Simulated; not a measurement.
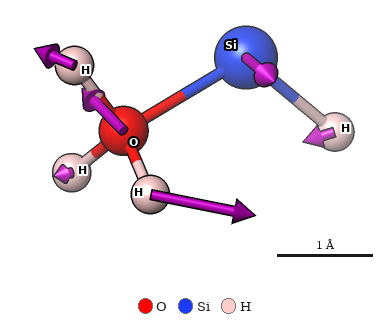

A relaxation of SiH$_{4}$O. The starting structure is drawn; purple arrows show the displacements, at their true length. The two geometries are superimposed by the best rigid fit.

The picture is a ball-and-stick view, seen at a tilt.

It is one of the separated reactants of a reaction.

Method: RKS PBE-D4/def2-SVP. Set-up: force threshold 0.03 eV/Å; at most 250 steps.

Atoms of which element are displaced furthest, and by how much?

Hydrogen: up to 1.14 Å, against 0.82 Å for oxygen.

What did the optimiser do to the structure, and how much energy did it gain?

The energy falls by 8.848 eV in 19 accepted moves (20 points after the start). The largest force component goes from 7.7 to 0.01 eV/Å. The line search rejected the trial step at point 18 of the run. The largest move after the best rigid fit is that of an H atom, 1.14 Å. By element the largest moves are H 1.14 Å, O 0.82 Å, Si 0.78 Å. Among the contacts that change: H–O 0.970 → 2.561 Å, H–Si 2.199 → 1.558 Å, O–Si 1.648 → 2.103 Å, H–Si 1.420 → 1.545 Å. New bonds form: H–Si (2.20 → 1.56 Å). Bonds break: H–O (0.97 → 2.56 Å). Bond angles that change, for instance: O–Si–H 117.9° → 86.9°, H–O–H 109.9° → 105.8°, Si–O–H 105.9° → 108.2°. The run took 15 s on 2 threads of Intel Xeon Platinum 8259CL @ 2.50GHz, with other jobs on the host.
